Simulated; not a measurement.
**Molecular dynamics of WH₄F₂ (part 1 of 2)**

WH₄F₂, computed with RHF/def2-SVP.

It belongs to a series of runs on one base structure; here: dynamics from the start. Figures and captions count atoms from 1; the log counts them from 0 in places.

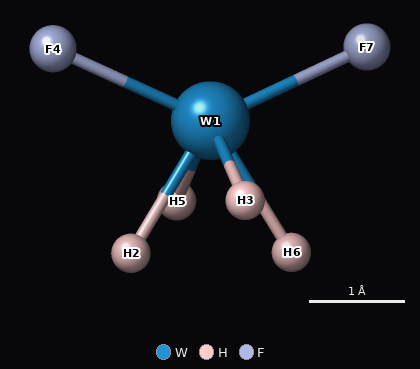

*The structure as given in the input (ball-and-stick view, seen at a tilt; atoms are numbered from 1 in the order of the input). Sticks mark near contacts.*

**Input**
```yaml
crystal:
  periodic: [false, false, false]
  atoms:
    - { symbol: W, position_ang: [0.0, 0.317373, -0.317373] }
    - { symbol: H, position_ang: [0.0, -0.051854, 1.298592] }
    - { symbol: H, position_ang: [1.423572, -0.28318, 0.28318] }
    - { symbol: F, position_ang: [0.0, 2.084294, 0.354861] }
    - { symbol: H, position_ang: [-1.423572, -0.28318, 0.28318] }
    - { symbol: H, position_ang: [0.0, -1.298592, 0.051854] }
    - { symbol: F, position_ang: [0.0, -0.354861, -2.084294] }
basis:
  gaussian: { orbitals: def2-SVP }
hamiltonian:
  xc: hf
md:
  timestep: 0.5
  n_steps: 166
  ensemble: nvt_langevin
  temperature: 2000.0
  initial_velocities: maxwell_boltzmann
  seed: 210654
  friction: 0.01
```

Launched with:
```bash
dft run input.yaml --threads 2 --pin off --max-ram 3072MiB --backend cpu --events-out ev --progress --plain --runs-dir out
```

**What the program printed**
```
Engine: dft, aarch64-unknown-linux-gnu
Functional definition: HF
  exchange = exact_x
  correlation = 0
848 factors; integrals over basis functions are off by at most 4.0e-4 eV
mean field evaluation 1: about -7271.1713 eV, gradient 4.5e1 eV
mean field evaluation 2: about -7271.3395 eV, gradient 4.6e1 eV
mean field evaluation 4: about -7275.5220 eV, gradient 2.4e0 eV
mean field evaluation 8: about -7275.5657 eV, gradient 1.9e-1 eV
mean field -7275.56600933 eV, -267.3721192870 hartree, gradient 2.7e-5 eV, S^2 0.000000; 0 other end points of the search recorded, 0 dependent functions left out
the calculation of the forces begins
reference -7275.56600933 eV, -267.3721192870 hartree; 18, 18 occupied and 62, 62 virtual orbitals, 848 factors
md step     0: t =     0.00 fs  T =  1714.3 K  F+E_penalty+E_count = -7275.56600933 eV  E_kin = 1.551120 eV  (44 SCF iters)
these checks for a lower state are left out or cut short: starts, cluster_reference, orbital_swaps, neighbouring_geometries, increment
848 factors; integrals over basis functions are off by at most 4.3e-4 eV
mean field evaluation 16: about -7275.2875 eV, gradient 3.0e1 eV
mean field -7275.55183512 eV, -267.3715983945 hartree, gradient 1.1e-5 eV, S^2 0.000000; 0 other end points of the search recorded, 0 dependent functions left out
the calculation of the forces begins
reference -7275.55183512 eV, -267.3715983945 hartree; 18, 18 occupied and 62, 62 virtual orbitals, 848 factors
md step     1: t =     0.50 fs  T =  1736.5 K  F+E_penalty+E_count = -7275.55183512 eV  E_kin = 1.571204 eV  (44 SCF iters)
[... from here on the SCF iterations and repeated set-up lines of each step are left out, up to the last step ...]
md step     2: t =     1.00 fs  T =  1547.7 K  F+E_penalty+E_count = -7275.51333506 eV  E_kin = 1.400432 eV  (44 SCF iters)
md step     3: t =     1.50 fs  T =  1405.4 K  F+E_penalty+E_count = -7275.45935852 eV  E_kin = 1.271646 eV  (45 SCF iters)
md step     4: t =     2.00 fs  T =  1439.6 K  F+E_penalty+E_count = -7275.39371301 eV  E_kin = 1.302590 eV  (46 SCF iters)
md step     5: t =     2.50 fs  T =  1313.4 K  F+E_penalty+E_count = -7275.32464644 eV  E_kin = 1.188421 eV  (45 SCF iters)
md step     6: t =     3.00 fs  T =  1304.8 K  F+E_penalty+E_count = -7275.26010494 eV  E_kin = 1.180606 eV  (45 SCF iters)
md step     7: t =     3.50 fs  T =  1317.9 K  F+E_penalty+E_count = -7275.19922151 eV  E_kin = 1.192502 eV  (47 SCF iters)
md step     8: t =     4.00 fs  T =  1111.1 K  F+E_penalty+E_count = -7275.15202418 eV  E_kin = 1.005381 eV  (49 SCF iters)
md step     9: t =     4.50 fs  T =  1138.6 K  F+E_penalty+E_count = -7275.12504544 eV  E_kin = 1.030207 eV  (47 SCF iters)
md step    10: t =     5.00 fs  T =  1140.1 K  F+E_penalty+E_count = -7275.11651111 eV  E_kin = 1.031624 eV  (48 SCF iters)
md step    11: t =     5.50 fs  T =  1262.5 K  F+E_penalty+E_count = -7275.12413920 eV  E_kin = 1.142321 eV  (47 SCF iters)
md step    12: t =     6.00 fs  T =  1251.9 K  F+E_penalty+E_count = -7275.14016313 eV  E_kin = 1.132754 eV  (46 SCF iters)
md step    13: t =     6.50 fs  T =  1294.9 K  F+E_penalty+E_count = -7275.15484687 eV  E_kin = 1.171665 eV  (47 SCF iters)
md step    14: t =     7.00 fs  T =  1351.9 K  F+E_penalty+E_count = -7275.16928364 eV  E_kin = 1.223238 eV  (47 SCF iters)
md step    15: t =     7.50 fs  T =  1283.9 K  F+E_penalty+E_count = -7275.18291320 eV  E_kin = 1.161730 eV  (49 SCF iters)
md step    16: t =     8.00 fs  T =  1326.7 K  F+E_penalty+E_count = -7275.19184442 eV  E_kin = 1.200428 eV  (48 SCF iters)
md step    17: t =     8.50 fs  T =  1350.4 K  F+E_penalty+E_count = -7275.19576028 eV  E_kin = 1.221875 eV  (48 SCF iters)
md step    18: t =     9.00 fs  T =  1432.2 K  F+E_penalty+E_count = -7275.19813705 eV  E_kin = 1.295858 eV  (47 SCF iters)
md step    19: t =     9.50 fs  T =  1489.3 K  F+E_penalty+E_count = -7275.19989951 eV  E_kin = 1.347590 eV  (49 SCF iters)
md step    20: t =    10.00 fs  T =  1567.8 K  F+E_penalty+E_count = -7275.19755199 eV  E_kin = 1.418540 eV  (49 SCF iters)
md step    21: t =    10.50 fs  T =  1518.0 K  F+E_penalty+E_count = -7275.19397371 eV  E_kin = 1.373516 eV  (50 SCF iters)
md step    22: t =    11.00 fs  T =  1641.5 K  F+E_penalty+E_count = -7275.19698603 eV  E_kin = 1.485230 eV  (51 SCF iters)
md step    23: t =    11.50 fs  T =  1588.4 K  F+E_penalty+E_count = -7275.21136750 eV  E_kin = 1.437242 eV  (50 SCF iters)
md step    24: t =    12.00 fs  T =  1675.1 K  F+E_penalty+E_count = -7275.23341010 eV  E_kin = 1.515693 eV  (52 SCF iters)
md step    25: t =    12.50 fs  T =  1839.9 K  F+E_penalty+E_count = -7275.26125532 eV  E_kin = 1.664745 eV  (52 SCF iters)
md step    26: t =    13.00 fs  T =  1783.0 K  F+E_penalty+E_count = -7275.29000574 eV  E_kin = 1.613294 eV  (54 SCF iters)
md step    27: t =    13.50 fs  T =  1747.3 K  F+E_penalty+E_count = -7275.31686511 eV  E_kin = 1.580952 eV  (54 SCF iters)
md step    28: t =    14.00 fs  T =  1820.2 K  F+E_penalty+E_count = -7275.34474989 eV  E_kin = 1.646981 eV  (54 SCF iters)
md step    29: t =    14.50 fs  T =  1946.2 K  F+E_penalty+E_count = -7275.37364535 eV  E_kin = 1.760936 eV  (57 SCF iters)
md step    30: t =    15.00 fs  T =  1995.6 K  F+E_penalty+E_count = -7275.39775979 eV  E_kin = 1.805675 eV  (54 SCF iters)
md step    31: t =    15.50 fs  T =  2173.6 K  F+E_penalty+E_count = -7275.40596229 eV  E_kin = 1.966687 eV  (56 SCF iters)
md step    32: t =    16.00 fs  T =  2246.8 K  F+E_penalty+E_count = -7275.39502199 eV  E_kin = 2.032966 eV  (55 SCF iters)
md step    33: t =    16.50 fs  T =  2249.1 K  F+E_penalty+E_count = -7275.36633095 eV  E_kin = 2.035025 eV  (58 SCF iters)
md step    34: t =    17.00 fs  T =  2151.9 K  F+E_penalty+E_count = -7275.32488665 eV  E_kin = 1.947039 eV  (69 SCF iters)
md step    35: t =    17.50 fs  T =  2098.1 K  F+E_penalty+E_count = -7275.29025916 eV  E_kin = 1.898377 eV  (61 SCF iters)
md step    36: t =    18.00 fs  T =  2057.9 K  F+E_penalty+E_count = -7275.27209088 eV  E_kin = 1.862035 eV  (98 SCF iters)
md step    37: t =    18.50 fs  T =  2053.2 K  F+E_penalty+E_count = -7275.26904094 eV  E_kin = 1.857813 eV  (59 SCF iters)
md step    38: t =    19.00 fs  T =  2023.1 K  F+E_penalty+E_count = -7275.27439062 eV  E_kin = 1.830565 eV  (71 SCF iters)
md step    39: t =    19.50 fs  T =  2146.7 K  F+E_penalty+E_count = -7275.28544314 eV  E_kin = 1.942399 eV  (74 SCF iters)
md step    40: t =    20.00 fs  T =  2280.2 K  F+E_penalty+E_count = -7275.29606264 eV  E_kin = 2.063146 eV  (73 SCF iters)
md step    41: t =    20.50 fs  T =  2324.0 K  F+E_penalty+E_count = -7275.31016485 eV  E_kin = 2.102832 eV  (75 SCF iters)
md step    42: t =    21.00 fs  T =  2443.0 K  F+E_penalty+E_count = -7275.33067564 eV  E_kin = 2.210453 eV  (81 SCF iters)
md step    43: t =    21.50 fs  T =  2510.5 K  F+E_penalty+E_count = -7275.35949941 eV  E_kin = 2.271512 eV  (80 SCF iters)
md step    44: t =    22.00 fs  T =  2548.1 K  F+E_penalty+E_count = -7275.39180387 eV  E_kin = 2.305611 eV  (78 SCF iters)
md step    45: t =    22.50 fs  T =  2555.6 K  F+E_penalty+E_count = -7275.42344837 eV  E_kin = 2.312374 eV  (80 SCF iters)
md step    46: t =    23.00 fs  T =  2640.8 K  F+E_penalty+E_count = -7275.45362446 eV  E_kin = 2.389408 eV  (79 SCF iters)
md step    47: t =    23.50 fs  T =  2828.3 K  F+E_penalty+E_count = -7275.48511107 eV  E_kin = 2.559117 eV  (79 SCF iters)
md step    48: t =    24.00 fs  T =  2992.0 K  F+E_penalty+E_count = -7275.51953486 eV  E_kin = 2.707190 eV  (76 SCF iters)
md step    49: t =    24.50 fs  T =  2871.3 K  F+E_penalty+E_count = -7275.55356389 eV  E_kin = 2.598045 eV  (76 SCF iters)
md step    50: t =    25.00 fs  T =  3015.1 K  F+E_penalty+E_count = -7275.58562205 eV  E_kin = 2.728087 eV  (78 SCF iters)
md step    51: t =    25.50 fs  T =  3068.9 K  F+E_penalty+E_count = -7275.61389441 eV  E_kin = 2.776814 eV  (76 SCF iters)
md step    52: t =    26.00 fs  T =  3098.8 K  F+E_penalty+E_count = -7275.64122042 eV  E_kin = 2.803821 eV  (78 SCF iters)
md step    53: t =    26.50 fs  T =  3096.2 K  F+E_penalty+E_count = -7275.67043142 eV  E_kin = 2.801513 eV  (81 SCF iters)
md step    54: t =    27.00 fs  T =  3034.7 K  F+E_penalty+E_count = -7275.70261693 eV  E_kin = 2.745882 eV  (77 SCF iters)
md step    55: t =    27.50 fs  T =  3138.5 K  F+E_penalty+E_count = -7275.73753673 eV  E_kin = 2.839814 eV  (77 SCF iters)
md step    56: t =    28.00 fs  T =  2973.6 K  F+E_penalty+E_count = -7275.77597229 eV  E_kin = 2.690583 eV  (77 SCF iters)
md step    57: t =    28.50 fs  T =  2959.9 K  F+E_penalty+E_count = -7275.82147646 eV  E_kin = 2.678134 eV  (76 SCF iters)
md step    58: t =    29.00 fs  T =  2962.1 K  F+E_penalty+E_count = -7275.86939732 eV  E_kin = 2.680126 eV  (77 SCF iters)
md step    59: t =    29.50 fs  T =  2989.3 K  F+E_penalty+E_count = -7275.91334378 eV  E_kin = 2.704776 eV  (75 SCF iters)
md step    60: t =    30.00 fs  T =  2942.1 K  F+E_penalty+E_count = -7275.95426373 eV  E_kin = 2.662106 eV  (75 SCF iters)
md step    61: t =    30.50 fs  T =  2898.6 K  F+E_penalty+E_count = -7275.99034307 eV  E_kin = 2.622747 eV  (76 SCF iters)
md step    62: t =    31.00 fs  T =  2840.1 K  F+E_penalty+E_count = -7276.01954130 eV  E_kin = 2.569763 eV  (173 SCF iters)
md step    63: t =    31.50 fs  T =  2777.4 K  F+E_penalty+E_count = -7276.04293177 eV  E_kin = 2.513084 eV  (78 SCF iters)
md step    64: t =    32.00 fs  T =  2702.7 K  F+E_penalty+E_count = -7276.06336465 eV  E_kin = 2.445447 eV  (73 SCF iters)
md step    65: t =    32.50 fs  T =  2625.1 K  F+E_penalty+E_count = -7276.07930436 eV  E_kin = 2.375224 eV  (74 SCF iters)
md step    66: t =    33.00 fs  T =  2492.7 K  F+E_penalty+E_count = -7276.09069923 eV  E_kin = 2.255423 eV  (76 SCF iters)
md step    67: t =    33.50 fs  T =  2618.1 K  F+E_penalty+E_count = -7276.09809606 eV  E_kin = 2.368879 eV  (77 SCF iters)
md step    68: t =    34.00 fs  T =  2789.6 K  F+E_penalty+E_count = -7276.10060099 eV  E_kin = 2.524050 eV  (78 SCF iters)
md step    69: t =    34.50 fs  T =  2790.7 K  F+E_penalty+E_count = -7276.10238307 eV  E_kin = 2.525060 eV  (80 SCF iters)
md step    70: t =    35.00 fs  T =  2861.4 K  F+E_penalty+E_count = -7276.10422706 eV  E_kin = 2.589028 eV  (77 SCF iters)
md step    71: t =    35.50 fs  T =  2692.7 K  F+E_penalty+E_count = -7276.10444289 eV  E_kin = 2.436378 eV  (79 SCF iters)
md step    72: t =    36.00 fs  T =  2737.4 K  F+E_penalty+E_count = -7276.10586817 eV  E_kin = 2.476851 eV  (76 SCF iters)
md step    73: t =    36.50 fs  T =  2621.7 K  F+E_penalty+E_count = -7276.11179030 eV  E_kin = 2.372152 eV  (77 SCF iters)
md step    74: t =    37.00 fs  T =  2584.3 K  F+E_penalty+E_count = -7276.11958474 eV  E_kin = 2.338317 eV  (79 SCF iters)
md step    75: t =    37.50 fs  T =  2614.4 K  F+E_penalty+E_count = -7276.12749803 eV  E_kin = 2.365526 eV  (82 SCF iters)
md step    76: t =    38.00 fs  T =  2463.1 K  F+E_penalty+E_count = -7276.13610773 eV  E_kin = 2.228699 eV  (81 SCF iters)
md step    77: t =    38.50 fs  T =  2467.3 K  F+E_penalty+E_count = -7276.14021373 eV  E_kin = 2.232502 eV  (86 SCF iters)
md step    78: t =    39.00 fs  T =  2480.5 K  F+E_penalty+E_count = -7276.13575304 eV  E_kin = 2.244446 eV  (81 SCF iters)
md step    79: t =    39.50 fs  T =  2594.4 K  F+E_penalty+E_count = -7276.12742705 eV  E_kin = 2.347496 eV  (80 SCF iters)
md step    80: t =    40.00 fs  T =  2492.0 K  F+E_penalty+E_count = -7276.11929063 eV  E_kin = 2.254777 eV  (80 SCF iters)
md step    81: t =    40.50 fs  T =  2588.9 K  F+E_penalty+E_count = -7276.11301719 eV  E_kin = 2.342455 eV  (81 SCF iters)
md step    82: t =    41.00 fs  T =  2561.1 K  F+E_penalty+E_count = -7276.10488136 eV  E_kin = 2.317297 eV  (77 SCF iters)
md step    83: t =    41.50 fs  T =  2676.8 K  F+E_penalty+E_count = -7276.09199596 eV  E_kin = 2.422044 eV  (77 SCF iters)
md step    84: t =    42.00 fs  T =  2718.1 K  F+E_penalty+E_count = -7276.06932743 eV  E_kin = 2.459393 eV  (79 SCF iters)
md step    85: t =    42.50 fs  T =  2667.9 K  F+E_penalty+E_count = -7276.03406190 eV  E_kin = 2.413974 eV  (81 SCF iters)
md step    86: t =    43.00 fs  T =  2590.4 K  F+E_penalty+E_count = -7275.99205178 eV  E_kin = 2.343866 eV  (80 SCF iters)
md step    87: t =    43.50 fs  T =  2525.7 K  F+E_penalty+E_count = -7275.95113694 eV  E_kin = 2.285285 eV  (79 SCF iters)
md step    88: t =    44.00 fs  T =  2649.2 K  F+E_penalty+E_count = -7275.91138946 eV  E_kin = 2.397022 eV  (79 SCF iters)
md step    89: t =    44.50 fs  T =  2546.8 K  F+E_penalty+E_count = -7275.87188245 eV  E_kin = 2.304369 eV  (79 SCF iters)
md step    90: t =    45.00 fs  T =  2510.1 K  F+E_penalty+E_count = -7275.82904516 eV  E_kin = 2.271163 eV  (79 SCF iters)
md step    91: t =    45.50 fs  T =  2486.8 K  F+E_penalty+E_count = -7275.77943146 eV  E_kin = 2.250079 eV  (74 SCF iters)
md step    92: t =    46.00 fs  T =  2452.5 K  F+E_penalty+E_count = -7275.72676689 eV  E_kin = 2.219078 eV  (77 SCF iters)
md step    93: t =    46.50 fs  T =  2370.4 K  F+E_penalty+E_count = -7275.67381349 eV  E_kin = 2.144748 eV  (73 SCF iters)
md step    94: t =    47.00 fs  T =  2461.3 K  F+E_penalty+E_count = -7275.62919105 eV  E_kin = 2.227056 eV  (77 SCF iters)
md step    95: t =    47.50 fs  T =  2294.6 K  F+E_penalty+E_count = -7275.59952755 eV  E_kin = 2.076176 eV  (75 SCF iters)
md step    96: t =    48.00 fs  T =  2374.7 K  F+E_penalty+E_count = -7275.58605497 eV  E_kin = 2.148683 eV  (73 SCF iters)
md step    97: t =    48.50 fs  T =  2219.3 K  F+E_penalty+E_count = -7275.58196989 eV  E_kin = 2.008103 eV  (73 SCF iters)
md step    98: t =    49.00 fs  T =  2079.8 K  F+E_penalty+E_count = -7275.58055368 eV  E_kin = 1.881849 eV  (77 SCF iters)
md step    99: t =    49.50 fs  T =  2067.0 K  F+E_penalty+E_count = -7275.58106599 eV  E_kin = 1.870307 eV  (73 SCF iters)
md step   100: t =    50.00 fs  T =  2026.8 K  F+E_penalty+E_count = -7275.57757854 eV  E_kin = 1.833901 eV  (73 SCF iters)
md step   101: t =    50.50 fs  T =  2102.3 K  F+E_penalty+E_count = -7275.57154444 eV  E_kin = 1.902195 eV  (72 SCF iters)
md step   102: t =    51.00 fs  T =  2122.8 K  F+E_penalty+E_count = -7275.56592259 eV  E_kin = 1.920770 eV  (72 SCF iters)
md step   103: t =    51.50 fs  T =  2128.6 K  F+E_penalty+E_count = -7275.55907765 eV  E_kin = 1.926002 eV  (78 SCF iters)
md step   104: t =    52.00 fs  T =  2108.2 K  F+E_penalty+E_count = -7275.55500726 eV  E_kin = 1.907528 eV  (87 SCF iters)
md step   105: t =    52.50 fs  T =  2193.0 K  F+E_penalty+E_count = -7275.56110915 eV  E_kin = 1.984227 eV  (79 SCF iters)
md step   106: t =    53.00 fs  T =  2086.1 K  F+E_penalty+E_count = -7275.57532020 eV  E_kin = 1.887587 eV  (76 SCF iters)
md step   107: t =    53.50 fs  T =  2074.0 K  F+E_penalty+E_count = -7275.58996751 eV  E_kin = 1.876604 eV  (111 SCF iters)
md step   108: t =    54.00 fs  T =  2173.4 K  F+E_penalty+E_count = -7275.60683868 eV  E_kin = 1.966494 eV  (74 SCF iters)
md step   109: t =    54.50 fs  T =  2097.9 K  F+E_penalty+E_count = -7275.63772457 eV  E_kin = 1.898262 eV  (77 SCF iters)
md step   110: t =    55.00 fs  T =  2195.5 K  F+E_penalty+E_count = -7275.68395527 eV  E_kin = 1.986505 eV  (75 SCF iters)
md step   111: t =    55.50 fs  T =  2098.4 K  F+E_penalty+E_count = -7275.73623449 eV  E_kin = 1.898660 eV  (72 SCF iters)
md step   112: t =    56.00 fs  T =  2282.5 K  F+E_penalty+E_count = -7275.78711918 eV  E_kin = 2.065213 eV  (71 SCF iters)
md step   113: t =    56.50 fs  T =  2344.1 K  F+E_penalty+E_count = -7275.83180184 eV  E_kin = 2.120969 eV  (71 SCF iters)
md step   114: t =    57.00 fs  T =  2432.3 K  F+E_penalty+E_count = -7275.86741875 eV  E_kin = 2.200794 eV  (71 SCF iters)
md step   115: t =    57.50 fs  T =  2401.6 K  F+E_penalty+E_count = -7275.89333162 eV  E_kin = 2.173002 eV  (71 SCF iters)
md step   116: t =    58.00 fs  T =  2393.0 K  F+E_penalty+E_count = -7275.91059416 eV  E_kin = 2.165223 eV  (73 SCF iters)
md step   117: t =    58.50 fs  T =  2340.4 K  F+E_penalty+E_count = -7275.91756251 eV  E_kin = 2.117607 eV  (74 SCF iters)
md step   118: t =    59.00 fs  T =  2220.6 K  F+E_penalty+E_count = -7275.92014966 eV  E_kin = 2.009214 eV  (72 SCF iters)
md step   119: t =    59.50 fs  T =  2280.6 K  F+E_penalty+E_count = -7275.92497986 eV  E_kin = 2.063540 eV  (73 SCF iters)
md step   120: t =    60.00 fs  T =  2312.8 K  F+E_penalty+E_count = -7275.93764517 eV  E_kin = 2.092685 eV  (74 SCF iters)
md step   121: t =    60.50 fs  T =  2367.1 K  F+E_penalty+E_count = -7275.96561040 eV  E_kin = 2.141816 eV  (77 SCF iters)
md step   122: t =    61.00 fs  T =  2305.6 K  F+E_penalty+E_count = -7276.00905096 eV  E_kin = 2.086186 eV  (63 SCF iters)
md step   123: t =    61.50 fs  T =  2552.8 K  F+E_penalty+E_count = -7276.06465854 eV  E_kin = 2.309855 eV  (60 SCF iters)
md step   124: t =    62.00 fs  T =  2768.7 K  F+E_penalty+E_count = -7276.12118802 eV  E_kin = 2.505199 eV  (74 SCF iters)
md step   125: t =    62.50 fs  T =  2673.5 K  F+E_penalty+E_count = -7276.16791933 eV  E_kin = 2.419039 eV  (59 SCF iters)
md step   126: t =    63.00 fs  T =  2785.4 K  F+E_penalty+E_count = -7276.20091563 eV  E_kin = 2.520325 eV  (74 SCF iters)
md step   127: t =    63.50 fs  T =  2687.5 K  F+E_penalty+E_count = -7276.21593435 eV  E_kin = 2.431665 eV  (60 SCF iters)
md step   128: t =    64.00 fs  T =  2465.3 K  F+E_penalty+E_count = -7276.21090283 eV  E_kin = 2.230670 eV  (74 SCF iters)
md step   129: t =    64.50 fs  T =  2382.6 K  F+E_penalty+E_count = -7276.18864132 eV  E_kin = 2.155844 eV  (74 SCF iters)
md step   130: t =    65.00 fs  T =  2440.7 K  F+E_penalty+E_count = -7276.15368363 eV  E_kin = 2.208410 eV  (60 SCF iters)
md step   131: t =    65.50 fs  T =  2493.8 K  F+E_penalty+E_count = -7276.11183989 eV  E_kin = 2.256447 eV  (73 SCF iters)
md step   132: t =    66.00 fs  T =  2375.8 K  F+E_penalty+E_count = -7276.06645444 eV  E_kin = 2.149654 eV  (74 SCF iters)
md step   133: t =    66.50 fs  T =  2220.1 K  F+E_penalty+E_count = -7276.02241149 eV  E_kin = 2.008804 eV  (74 SCF iters)
md step   134: t =    67.00 fs  T =  2179.7 K  F+E_penalty+E_count = -7275.98829422 eV  E_kin = 1.972198 eV  (74 SCF iters)
```

Time and hardware: the run behind this (7 atoms in its input) took 2.1 min on 2 threads of Arm Neoverse V1, with a peak memory of 0.17 GiB. The host was shared, so the time is rough. The program was a development build.
